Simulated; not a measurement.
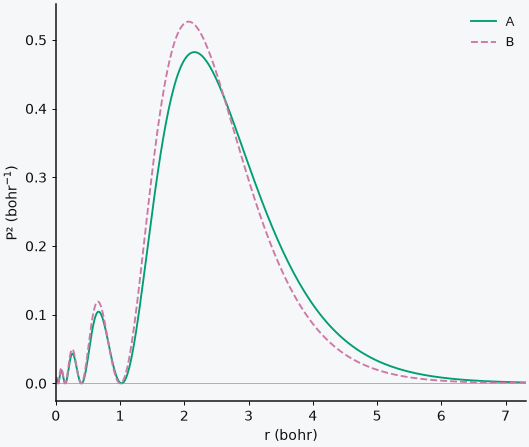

Two nuclei with the same 49 electrons, [Kr] 4d10 5s2 5p1 (high spin), were computed: In; Z = 49.5 with 49 electrons. Method: scalar-relativistic Kohn-Sham, BLYP, spin-polarised, spherical densities, finite nucleus; computed with the in-house radial solver.

The plot shows P² of the 5s up orbital in both runs (large components where relativistic).

Which curve belongs to which run?

Answer. A is In (⟨r⟩ = 2.61 bohr, eigenvalue −8.32 eV); B is Z = 49.5 with 49 electrons (⟨r⟩ = 2.45 bohr, eigenvalue −12.9 eV). The larger nuclear charge pulls the orbital in.

Time and hardware: two timed runs behind this took 0.25 s of wall time each, on one thread (processor not recorded).
